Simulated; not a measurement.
**ZnH$_{2}$O$_{2}$: molecular dynamics (part 1 of 3)**

- system: ZnH$_{2}$O$_{2}$
- method: RKS PBE-D4/def2-SVP

It belongs to a series of runs on one base structure; here: dynamics from the start. Figures and captions count atoms from 1; the log counts them from 0 in places.

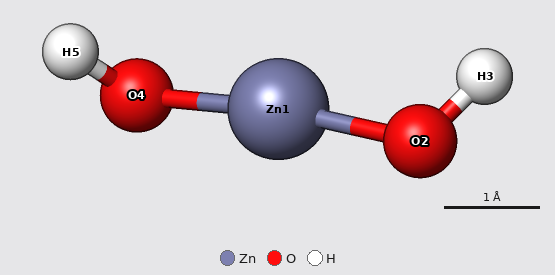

*The input geometry (ball-and-stick view, seen at a tilt; atoms are numbered from 1 in the order of the input). Sticks mark near contacts.*

### The input
```yaml
crystal:
  periodic: [false, false, false]
  atoms:
    - { symbol: Zn, position_ang: [-0.056053, -0.102178, -4.7e-05] }
    - { symbol: O, position_ang: [-0.009211, -0.012728, 1.777123] }
    - { symbol: H, position_ang: [-0.88272, -0.211889, 2.16274] }
    - { symbol: O, position_ang: [-0.00558, -0.014635, -1.777196] }
    - { symbol: H, position_ang: [0.298765, -0.857371, -2.16262] }
basis:
  gaussian: { orbitals: def2-SVP }
hamiltonian:
  xc: pbe
  dispersion: d4
md:
  timestep: 0.5
  n_steps: 250
  ensemble: nvt_langevin
  temperature: 200.0
  initial_velocities: maxwell_boltzmann
  seed: 271322
  friction: 0.005
```

Launched with:
```bash
dft run input.yaml --threads 1 --pin off --max-ram 2048MiB --backend cpu --events-out ev --progress --plain --runs-dir out
```

### What the program printed
```
Engine: dft, aarch64-unknown-linux-gnu
Functional definition: PBE
  parameter kappa = 0.804
  parameter beta = 0.06672455060314922
  exchange = pbe_x(kappa = kappa, mu = beta*pi^2/3)
  correlation = pbe_c(beta = beta)
760 factors; their error is unknown
mean field evaluation 1: about -52509.7102 eV, gradient 9.5e1 eV
mean field evaluation 2: about -52354.1790 eV, gradient 2.4e2 eV
mean field evaluation 4: about -52523.6239 eV, gradient 3.4e1 eV
mean field evaluation 8: about -52524.9312 eV, gradient 1.0e-1 eV
mean field evaluation 16: about -52524.9312 eV, gradient 7.1e-6 eV
mean field -52524.93120966 eV, -1930.2556192779 hartree, gradient 7.1e-6 eV, S^2 0.000000; 0 other end points of the search recorded, 0 dependent functions left out
the calculation of the forces begins
reference -52524.93125480 eV, -1930.2556209368 hartree; 24, 24 occupied and 45, 45 virtual orbitals, 760 factors
md step     0: t =     0.00 fs  T =   160.0 K  F+E_penalty+E_count = -52524.98296135 eV  E_kin = 0.103408 eV  (25 SCF iters)
these checks for a lower state are left out or cut short: starts, cluster_reference, orbital_swaps, neighbouring_geometries, increment
760 factors; their error is unknown
mean field -52524.93093703 eV, -1930.2556092589 hartree, gradient 7.3e-5 eV, S^2 0.000000; 0 other end points of the search recorded, 0 dependent functions left out
the calculation of the forces begins
reference -52524.93098220 eV, -1930.2556109190 hartree; 24, 24 occupied and 45, 45 virtual orbitals, 760 factors
md step     1: t =     0.50 fs  T =   147.2 K  F+E_penalty+E_count = -52524.98271551 eV  E_kin = 0.095151 eV  (24 SCF iters)
[... from here on the SCF iterations and repeated set-up lines of each step are left out, up to the last step ...]
md step     2: t =     1.00 fs  T =   148.2 K  F+E_penalty+E_count = -52524.98202224 eV  E_kin = 0.095768 eV  (24 SCF iters)
md step     3: t =     1.50 fs  T =   151.2 K  F+E_penalty+E_count = -52524.98100155 eV  E_kin = 0.097693 eV  (25 SCF iters)
md step     4: t =     2.00 fs  T =   154.4 K  F+E_penalty+E_count = -52524.97997386 eV  E_kin = 0.099820 eV  (25 SCF iters)
md step     5: t =     2.50 fs  T =   156.0 K  F+E_penalty+E_count = -52524.97899640 eV  E_kin = 0.100793 eV  (25 SCF iters)
md step     6: t =     3.00 fs  T =   154.7 K  F+E_penalty+E_count = -52524.97788493 eV  E_kin = 0.100009 eV  (25 SCF iters)
md step     7: t =     3.50 fs  T =   151.1 K  F+E_penalty+E_count = -52524.97650481 eV  E_kin = 0.097660 eV  (25 SCF iters)
md step     8: t =     4.00 fs  T =   140.8 K  F+E_penalty+E_count = -52524.97469498 eV  E_kin = 0.091031 eV  (25 SCF iters)
md step     9: t =     4.50 fs  T =   139.2 K  F+E_penalty+E_count = -52524.97258679 eV  E_kin = 0.089971 eV  (25 SCF iters)
md step    10: t =     5.00 fs  T =   132.2 K  F+E_penalty+E_count = -52524.97016399 eV  E_kin = 0.085444 eV  (25 SCF iters)
md step    11: t =     5.50 fs  T =   122.5 K  F+E_penalty+E_count = -52524.96755175 eV  E_kin = 0.079145 eV  (25 SCF iters)
md step    12: t =     6.00 fs  T =   117.1 K  F+E_penalty+E_count = -52524.96495599 eV  E_kin = 0.075687 eV  (25 SCF iters)
md step    13: t =     6.50 fs  T =   104.3 K  F+E_penalty+E_count = -52524.96249752 eV  E_kin = 0.067412 eV  (25 SCF iters)
md step    14: t =     7.00 fs  T =   100.2 K  F+E_penalty+E_count = -52524.96040434 eV  E_kin = 0.064742 eV  (25 SCF iters)
md step    15: t =     7.50 fs  T =    99.0 K  F+E_penalty+E_count = -52524.95903414 eV  E_kin = 0.063970 eV  (25 SCF iters)
md step    16: t =     8.00 fs  T =    86.3 K  F+E_penalty+E_count = -52524.95855272 eV  E_kin = 0.055782 eV  (26 SCF iters)
md step    17: t =     8.50 fs  T =    84.3 K  F+E_penalty+E_count = -52524.95841187 eV  E_kin = 0.054457 eV  (26 SCF iters)
md step    18: t =     9.00 fs  T =    80.6 K  F+E_penalty+E_count = -52524.95779195 eV  E_kin = 0.052066 eV  (26 SCF iters)
md step    19: t =     9.50 fs  T =    76.4 K  F+E_penalty+E_count = -52524.95650938 eV  E_kin = 0.049360 eV  (26 SCF iters)
md step    20: t =    10.00 fs  T =    79.7 K  F+E_penalty+E_count = -52524.95467448 eV  E_kin = 0.051507 eV  (26 SCF iters)
md step    21: t =    10.50 fs  T =    73.2 K  F+E_penalty+E_count = -52524.95293098 eV  E_kin = 0.047287 eV  (26 SCF iters)
md step    22: t =    11.00 fs  T =    68.5 K  F+E_penalty+E_count = -52524.95184756 eV  E_kin = 0.044257 eV  (26 SCF iters)
md step    23: t =    11.50 fs  T =    66.1 K  F+E_penalty+E_count = -52524.95162848 eV  E_kin = 0.042715 eV  (22 SCF iters)
md step    24: t =    12.00 fs  T =    71.8 K  F+E_penalty+E_count = -52524.95255005 eV  E_kin = 0.046399 eV  (22 SCF iters)
md step    25: t =    12.50 fs  T =    68.1 K  F+E_penalty+E_count = -52524.95453767 eV  E_kin = 0.044004 eV  (25 SCF iters)
md step    26: t =    13.00 fs  T =    66.8 K  F+E_penalty+E_count = -52524.95685625 eV  E_kin = 0.043190 eV  (25 SCF iters)
md step    27: t =    13.50 fs  T =    78.4 K  F+E_penalty+E_count = -52524.95880964 eV  E_kin = 0.050667 eV  (26 SCF iters)
md step    28: t =    14.00 fs  T =    82.2 K  F+E_penalty+E_count = -52524.95997454 eV  E_kin = 0.053136 eV  (26 SCF iters)
md step    29: t =    14.50 fs  T =    79.4 K  F+E_penalty+E_count = -52524.96044769 eV  E_kin = 0.051309 eV  (26 SCF iters)
md step    30: t =    15.00 fs  T =    82.9 K  F+E_penalty+E_count = -52524.96081655 eV  E_kin = 0.053611 eV  (26 SCF iters)
md step    31: t =    15.50 fs  T =    87.4 K  F+E_penalty+E_count = -52524.96146145 eV  E_kin = 0.056489 eV  (26 SCF iters)
md step    32: t =    16.00 fs  T =    97.0 K  F+E_penalty+E_count = -52524.96235752 eV  E_kin = 0.062723 eV  (25 SCF iters)
md step    33: t =    16.50 fs  T =   103.8 K  F+E_penalty+E_count = -52524.96362667 eV  E_kin = 0.067088 eV  (25 SCF iters)
md step    34: t =    17.00 fs  T =   107.1 K  F+E_penalty+E_count = -52524.96522665 eV  E_kin = 0.069228 eV  (25 SCF iters)
md step    35: t =    17.50 fs  T =   113.6 K  F+E_penalty+E_count = -52524.96660079 eV  E_kin = 0.073403 eV  (25 SCF iters)
md step    36: t =    18.00 fs  T =   113.5 K  F+E_penalty+E_count = -52524.96710330 eV  E_kin = 0.073361 eV  (24 SCF iters)
md step    37: t =    18.50 fs  T =   105.1 K  F+E_penalty+E_count = -52524.96656804 eV  E_kin = 0.067948 eV  (24 SCF iters)
md step    38: t =    19.00 fs  T =   121.3 K  F+E_penalty+E_count = -52524.96544375 eV  E_kin = 0.078398 eV  (24 SCF iters)
md step    39: t =    19.50 fs  T =   109.1 K  F+E_penalty+E_count = -52524.96409774 eV  E_kin = 0.070541 eV  (24 SCF iters)
md step    40: t =    20.00 fs  T =   116.4 K  F+E_penalty+E_count = -52524.96306362 eV  E_kin = 0.075200 eV  (26 SCF iters)
md step    41: t =    20.50 fs  T =   114.7 K  F+E_penalty+E_count = -52524.96300938 eV  E_kin = 0.074128 eV  (25 SCF iters)
md step    42: t =    21.00 fs  T =   112.2 K  F+E_penalty+E_count = -52524.96383279 eV  E_kin = 0.072536 eV  (25 SCF iters)
md step    43: t =    21.50 fs  T =   109.6 K  F+E_penalty+E_count = -52524.96462007 eV  E_kin = 0.070804 eV  (25 SCF iters)
md step    44: t =    22.00 fs  T =   110.5 K  F+E_penalty+E_count = -52524.96454563 eV  E_kin = 0.071418 eV  (25 SCF iters)
md step    45: t =    22.50 fs  T =   104.7 K  F+E_penalty+E_count = -52524.96310483 eV  E_kin = 0.067688 eV  (25 SCF iters)
md step    46: t =    23.00 fs  T =   109.1 K  F+E_penalty+E_count = -52524.96012395 eV  E_kin = 0.070540 eV  (25 SCF iters)
md step    47: t =    23.50 fs  T =   113.1 K  F+E_penalty+E_count = -52524.95647545 eV  E_kin = 0.073103 eV  (26 SCF iters)
md step    48: t =    24.00 fs  T =   108.8 K  F+E_penalty+E_count = -52524.95367922 eV  E_kin = 0.070296 eV  (26 SCF iters)
md step    49: t =    24.50 fs  T =   100.1 K  F+E_penalty+E_count = -52524.95248291 eV  E_kin = 0.064674 eV  (26 SCF iters)
md step    50: t =    25.00 fs  T =   100.6 K  F+E_penalty+E_count = -52524.95296386 eV  E_kin = 0.065044 eV  (26 SCF iters)
md step    51: t =    25.50 fs  T =   102.5 K  F+E_penalty+E_count = -52524.95441154 eV  E_kin = 0.066261 eV  (26 SCF iters)
md step    52: t =    26.00 fs  T =    96.2 K  F+E_penalty+E_count = -52524.95580130 eV  E_kin = 0.062178 eV  (26 SCF iters)
md step    53: t =    26.50 fs  T =    92.9 K  F+E_penalty+E_count = -52524.95585202 eV  E_kin = 0.060012 eV  (26 SCF iters)
md step    54: t =    27.00 fs  T =    94.7 K  F+E_penalty+E_count = -52524.95411531 eV  E_kin = 0.061218 eV  (26 SCF iters)
md step    55: t =    27.50 fs  T =    81.8 K  F+E_penalty+E_count = -52524.95096842 eV  E_kin = 0.052879 eV  (26 SCF iters)
md step    56: t =    28.00 fs  T =    77.6 K  F+E_penalty+E_count = -52524.94745228 eV  E_kin = 0.050134 eV  (26 SCF iters)
md step    57: t =    28.50 fs  T =    72.8 K  F+E_penalty+E_count = -52524.94524540 eV  E_kin = 0.047072 eV  (22 SCF iters)
md step    58: t =    29.00 fs  T =    71.9 K  F+E_penalty+E_count = -52524.94531913 eV  E_kin = 0.046485 eV  (22 SCF iters)
md step    59: t =    29.50 fs  T =    83.5 K  F+E_penalty+E_count = -52524.94725524 eV  E_kin = 0.053975 eV  (26 SCF iters)
md step    60: t =    30.00 fs  T =    88.5 K  F+E_penalty+E_count = -52524.94970542 eV  E_kin = 0.057223 eV  (26 SCF iters)
md step    61: t =    30.50 fs  T =    91.6 K  F+E_penalty+E_count = -52524.95078325 eV  E_kin = 0.059191 eV  (26 SCF iters)
md step    62: t =    31.00 fs  T =    88.2 K  F+E_penalty+E_count = -52524.94974683 eV  E_kin = 0.056978 eV  (26 SCF iters)
md step    63: t =    31.50 fs  T =    88.0 K  F+E_penalty+E_count = -52524.94702286 eV  E_kin = 0.056899 eV  (26 SCF iters)
md step    64: t =    32.00 fs  T =    74.1 K  F+E_penalty+E_count = -52524.94336271 eV  E_kin = 0.047909 eV  (26 SCF iters)
md step    65: t =    32.50 fs  T =    69.6 K  F+E_penalty+E_count = -52524.93995490 eV  E_kin = 0.044990 eV  (25 SCF iters)
md step    66: t =    33.00 fs  T =    65.8 K  F+E_penalty+E_count = -52524.93824022 eV  E_kin = 0.042521 eV  (22 SCF iters)
md step    67: t =    33.50 fs  T =    65.6 K  F+E_penalty+E_count = -52524.93913367 eV  E_kin = 0.042416 eV  (26 SCF iters)
md step    68: t =    34.00 fs  T =    70.0 K  F+E_penalty+E_count = -52524.94169087 eV  E_kin = 0.045216 eV  (26 SCF iters)
md step    69: t =    34.50 fs  T =    73.8 K  F+E_penalty+E_count = -52524.94506405 eV  E_kin = 0.047691 eV  (26 SCF iters)
md step    70: t =    35.00 fs  T =    82.6 K  F+E_penalty+E_count = -52524.94785244 eV  E_kin = 0.053386 eV  (26 SCF iters)
md step    71: t =    35.50 fs  T =    84.7 K  F+E_penalty+E_count = -52524.94816368 eV  E_kin = 0.054740 eV  (26 SCF iters)
md step    72: t =    36.00 fs  T =    88.5 K  F+E_penalty+E_count = -52524.94519077 eV  E_kin = 0.057201 eV  (26 SCF iters)
md step    73: t =    36.50 fs  T =    88.3 K  F+E_penalty+E_count = -52524.93960064 eV  E_kin = 0.057040 eV  (26 SCF iters)
md step    74: t =    37.00 fs  T =    77.0 K  F+E_penalty+E_count = -52524.93404901 eV  E_kin = 0.049763 eV  (26 SCF iters)
md step    75: t =    37.50 fs  T =    76.6 K  F+E_penalty+E_count = -52524.93191442 eV  E_kin = 0.049498 eV  (25 SCF iters)
md step    76: t =    38.00 fs  T =    78.1 K  F+E_penalty+E_count = -52524.93466191 eV  E_kin = 0.050451 eV  (26 SCF iters)
md step    77: t =    38.50 fs  T =    95.5 K  F+E_penalty+E_count = -52524.94107006 eV  E_kin = 0.061710 eV  (25 SCF iters)
md step    78: t =    39.00 fs  T =   105.0 K  F+E_penalty+E_count = -52524.94735119 eV  E_kin = 0.067882 eV  (25 SCF iters)
md step    79: t =    39.50 fs  T =   105.5 K  F+E_penalty+E_count = -52524.95061530 eV  E_kin = 0.068159 eV  (25 SCF iters)
md step    80: t =    40.00 fs  T =   100.3 K  F+E_penalty+E_count = -52524.94975473 eV  E_kin = 0.064801 eV  (25 SCF iters)
md step    81: t =    40.50 fs  T =    96.4 K  F+E_penalty+E_count = -52524.94509607 eV  E_kin = 0.062318 eV  (25 SCF iters)
md step    82: t =    41.00 fs  T =    94.7 K  F+E_penalty+E_count = -52524.93848177 eV  E_kin = 0.061209 eV  (26 SCF iters)
md step    83: t =    41.50 fs  T =    92.7 K  F+E_penalty+E_count = -52524.93183423 eV  E_kin = 0.059926 eV  (25 SCF iters)
md step    84: t =    42.00 fs  T =    96.0 K  F+E_penalty+E_count = -52524.92679424 eV  E_kin = 0.062022 eV  (25 SCF iters)
md step    85: t =    42.50 fs  T =   100.0 K  F+E_penalty+E_count = -52524.92585592 eV  E_kin = 0.064658 eV  (25 SCF iters)
md step    86: t =    43.00 fs  T =   102.9 K  F+E_penalty+E_count = -52524.93007492 eV  E_kin = 0.066505 eV  (25 SCF iters)
md step    87: t =    43.50 fs  T =   119.7 K  F+E_penalty+E_count = -52524.93814365 eV  E_kin = 0.077339 eV  (26 SCF iters)
md step    88: t =    44.00 fs  T =   126.9 K  F+E_penalty+E_count = -52524.94569421 eV  E_kin = 0.081990 eV  (25 SCF iters)
md step    89: t =    44.50 fs  T =   125.7 K  F+E_penalty+E_count = -52524.94814958 eV  E_kin = 0.081224 eV  (25 SCF iters)
md step    90: t =    45.00 fs  T =   122.6 K  F+E_penalty+E_count = -52524.94458997 eV  E_kin = 0.079242 eV  (25 SCF iters)
md step    91: t =    45.50 fs  T =   114.4 K  F+E_penalty+E_count = -52524.93674339 eV  E_kin = 0.073915 eV  (25 SCF iters)
md step    92: t =    46.00 fs  T =   104.0 K  F+E_penalty+E_count = -52524.92873215 eV  E_kin = 0.067212 eV  (25 SCF iters)
md step    93: t =    46.50 fs  T =    94.0 K  F+E_penalty+E_count = -52524.92425496 eV  E_kin = 0.060722 eV  (25 SCF iters)
md step    94: t =    47.00 fs  T =    89.3 K  F+E_penalty+E_count = -52524.92410970 eV  E_kin = 0.057724 eV  (25 SCF iters)
md step    95: t =    47.50 fs  T =    98.2 K  F+E_penalty+E_count = -52524.92726433 eV  E_kin = 0.063490 eV  (25 SCF iters)
md step    96: t =    48.00 fs  T =   102.7 K  F+E_penalty+E_count = -52524.93185908 eV  E_kin = 0.066355 eV  (25 SCF iters)
md step    97: t =    48.50 fs  T =   106.0 K  F+E_penalty+E_count = -52524.93548759 eV  E_kin = 0.068501 eV  (25 SCF iters)
md step    98: t =    49.00 fs  T =    98.1 K  F+E_penalty+E_count = -52524.93575514 eV  E_kin = 0.063403 eV  (25 SCF iters)
md step    99: t =    49.50 fs  T =    92.6 K  F+E_penalty+E_count = -52524.93213343 eV  E_kin = 0.059820 eV  (26 SCF iters)
md step   100: t =    50.00 fs  T =    81.5 K  F+E_penalty+E_count = -52524.92594131 eV  E_kin = 0.052666 eV  (26 SCF iters)
md step   101: t =    50.50 fs  T =    72.1 K  F+E_penalty+E_count = -52524.91959436 eV  E_kin = 0.046611 eV  (26 SCF iters)
md step   102: t =    51.00 fs  T =    65.4 K  F+E_penalty+E_count = -52524.91521165 eV  E_kin = 0.042254 eV  (25 SCF iters)
md step   103: t =    51.50 fs  T =    63.1 K  F+E_penalty+E_count = -52524.91399676 eV  E_kin = 0.040761 eV  (26 SCF iters)
md step   104: t =    52.00 fs  T =    75.2 K  F+E_penalty+E_count = -52524.91668462 eV  E_kin = 0.048597 eV  (25 SCF iters)
md step   105: t =    52.50 fs  T =    88.8 K  F+E_penalty+E_count = -52524.92203977 eV  E_kin = 0.057421 eV  (25 SCF iters)
md step   106: t =    53.00 fs  T =   101.4 K  F+E_penalty+E_count = -52524.92750380 eV  E_kin = 0.065546 eV  (26 SCF iters)
md step   107: t =    53.50 fs  T =    99.2 K  F+E_penalty+E_count = -52524.93106984 eV  E_kin = 0.064085 eV  (26 SCF iters)
md step   108: t =    54.00 fs  T =   108.3 K  F+E_penalty+E_count = -52524.93172375 eV  E_kin = 0.069967 eV  (26 SCF iters)
md step   109: t =    54.50 fs  T =   103.1 K  F+E_penalty+E_count = -52524.92957394 eV  E_kin = 0.066646 eV  (26 SCF iters)
md step   110: t =    55.00 fs  T =    96.0 K  F+E_penalty+E_count = -52524.92640523 eV  E_kin = 0.062032 eV  (26 SCF iters)
md step   111: t =    55.50 fs  T =   102.7 K  F+E_penalty+E_count = -52524.92444798 eV  E_kin = 0.066382 eV  (25 SCF iters)
md step   112: t =    56.00 fs  T =   110.8 K  F+E_penalty+E_count = -52524.92511227 eV  E_kin = 0.071596 eV  (25 SCF iters)
md step   113: t =    56.50 fs  T =   120.3 K  F+E_penalty+E_count = -52524.92892758 eV  E_kin = 0.077721 eV  (26 SCF iters)
md step   114: t =    57.00 fs  T =   135.3 K  F+E_penalty+E_count = -52524.93474616 eV  E_kin = 0.087443 eV  (24 SCF iters)
md step   115: t =    57.50 fs  T =   136.9 K  F+E_penalty+E_count = -52524.94019843 eV  E_kin = 0.088455 eV  (25 SCF iters)
md step   116: t =    58.00 fs  T =   141.6 K  F+E_penalty+E_count = -52524.94306002 eV  E_kin = 0.091548 eV  (24 SCF iters)
md step   117: t =    58.50 fs  T =   131.9 K  F+E_penalty+E_count = -52524.94268730 eV  E_kin = 0.085216 eV  (24 SCF iters)
md step   118: t =    59.00 fs  T =   121.2 K  F+E_penalty+E_count = -52524.94018587 eV  E_kin = 0.078302 eV  (24 SCF iters)
md step   119: t =    59.50 fs  T =   115.8 K  F+E_penalty+E_count = -52524.93735474 eV  E_kin = 0.074861 eV  (25 SCF iters)
md step   120: t =    60.00 fs  T =   116.5 K  F+E_penalty+E_count = -52524.93526281 eV  E_kin = 0.075279 eV  (24 SCF iters)
md step   121: t =    60.50 fs  T =   111.8 K  F+E_penalty+E_count = -52524.93496707 eV  E_kin = 0.072232 eV  (24 SCF iters)
md step   122: t =    61.00 fs  T =   116.7 K  F+E_penalty+E_count = -52524.93752819 eV  E_kin = 0.075410 eV  (25 SCF iters)
md step   123: t =    61.50 fs  T =   124.1 K  F+E_penalty+E_count = -52524.94239540 eV  E_kin = 0.080180 eV  (24 SCF iters)
md step   124: t =    62.00 fs  T =   128.7 K  F+E_penalty+E_count = -52524.94747101 eV  E_kin = 0.083211 eV  (26 SCF iters)
md step   125: t =    62.50 fs  T =   131.1 K  F+E_penalty+E_count = -52524.95041196 eV  E_kin = 0.084749 eV  (25 SCF iters)
md step   126: t =    63.00 fs  T =   137.3 K  F+E_penalty+E_count = -52524.94980116 eV  E_kin = 0.088735 eV  (25 SCF iters)
md step   127: t =    63.50 fs  T =   132.0 K  F+E_penalty+E_count = -52524.94605111 eV  E_kin = 0.085281 eV  (25 SCF iters)
md step   128: t =    64.00 fs  T =   127.9 K  F+E_penalty+E_count = -52524.94146631 eV  E_kin = 0.082693 eV  (25 SCF iters)
md step   129: t =    64.50 fs  T =   129.3 K  F+E_penalty+E_count = -52524.93819434 eV  E_kin = 0.083538 eV  (25 SCF iters)
md step   130: t =    65.00 fs  T =   114.5 K  F+E_penalty+E_count = -52524.93738335 eV  E_kin = 0.073985 eV  (25 SCF iters)
md step   131: t =    65.50 fs  T =   120.6 K  F+E_penalty+E_count = -52524.93930637 eV  E_kin = 0.077914 eV  (25 SCF iters)
md step   132: t =    66.00 fs  T =   133.8 K  F+E_penalty+E_count = -52524.94246931 eV  E_kin = 0.086499 eV  (25 SCF iters)
md step   133: t =    66.50 fs  T =   138.5 K  F+E_penalty+E_count = -52524.94471040 eV  E_kin = 0.089541 eV  (25 SCF iters)
```

Run time: the PBE-D4/def2-SVP dynamics run behind this (5 atoms in its input) took 6.2 min of wall time on one thread of Arm Neoverse V1, with a peak memory of 0.11 GiB. The host was shared, and the program was a development build.
